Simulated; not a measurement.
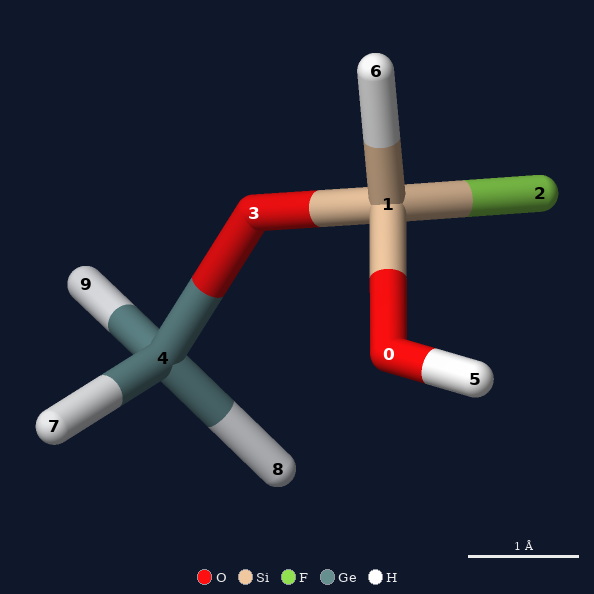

The picture shows the input geometry. Atoms are numbered from 0, in the order of the input.

Input file:

```yaml
crystal:
  periodic: [false, false, false]
  atoms:
    - {symbol: O, position_ang: [-1.635457, 0.649421, 0.560899]}
    - {symbol: Si, position_ang: [-0.096712, 1.192909, 0.613362]}
    - {symbol: F, position_ang: [0.434727, 1.031793, 2.109279]}
    - {symbol: O, position_ang: [0.776844, 0.316721, -0.407612]}
    - {symbol: Ge, position_ang: [0.705184, -1.370034, -0.990857]}
    - {symbol: H, position_ang: [-2.231286, 0.883298, 1.273387]}
    - {symbol: H, position_ang: [0.025617, 2.621295, 0.280960]}
    - {symbol: H, position_ang: [-0.353713, -1.433480, -2.098569]}
    - {symbol: H, position_ang: [0.347478, -2.282577, 0.190458]}
    - {symbol: H, position_ang: [2.110417, -1.660346, -1.528407]}
basis:
  gaussian: {orbitals: def2-SVP}
hamiltonian: {xc: {name: PBE}}
md: {timestep: 0.5 fs, n_steps: 50, ensemble: nvt_langevin, temperature: 300, initial_velocities: maxwell_boltzmann, friction: 0.01, seed: 612}
```

It was started with:

```sh
dft run in.yaml --threads 4 --pin off --events-out ev --progress --plain --max-ram 10444MiB
```

What the program printed (its end):

```
mean field -71257.70690385 eV, -2618.6724285082 hartree, gradient 1.1e-5 eV, S^2 0.000000; 1 other end points of the search recorded, 0 dependent functions left out
the calculation of the forces begins
reference -71257.70694285 eV, -2618.6724299413 hartree; 38, 38 occupied and 79, 79 virtual orbitals, 1271 factors
md step    50: t =    25.00 fs  T =   291.3 K  F+E_penalty+E_count = -71257.70690385 eV  E_kin = 0.376588 eV  (28 SCF iters)
Total energy: -71257.70694285 eV, -2618.6724299413 hartree
Atom 0 at    -1.649719     0.720621     0.599998 Å, force     1.421286    -0.062280    -0.440345 eV/Å
Atom 1 at    -0.031692     1.253889     0.648011 Å, force    -0.868914    -1.067770     0.562776 eV/Å
Atom 2 at     0.472638     0.987826     2.224052 Å, force    -0.110033     0.218925    -1.209436 eV/Å
Atom 3 at     0.759963     0.354061    -0.497336 Å, force     0.077650    -0.508749     0.352666 eV/Å
Atom 4 at     0.696093    -1.426337    -0.990106 Å, force     0.139082     0.320312     0.052799 eV/Å
Atom 5 at    -2.332997     1.266167     0.990884 Å, force    -0.431013     0.450604     0.404371 eV/Å
Atom 6 at     0.180299     2.679923     0.311649 Å, force     0.021871     0.164060     0.106971 eV/Å
Atom 7 at    -0.575326    -1.608545    -1.869387 Å, force     0.054600     0.003616     0.123243 eV/Å
Atom 8 at     0.660909    -2.352773     0.292999 Å, force     0.057400     0.346424    -0.386413 eV/Å
Atom 9 at     1.976088    -1.666001    -1.891482 Å, force    -0.361929     0.134860     0.433367 eV/Å
Dipole moment:    -0.223255    -0.034885    -0.151452 e Å
```

The calculation finished and met its thresholds.

Timing: the calculation behind this (10 atoms in its input) needed 38 s on 4 threads of Intel Xeon Platinum 8581C. The host was shared, and the program was a development build.
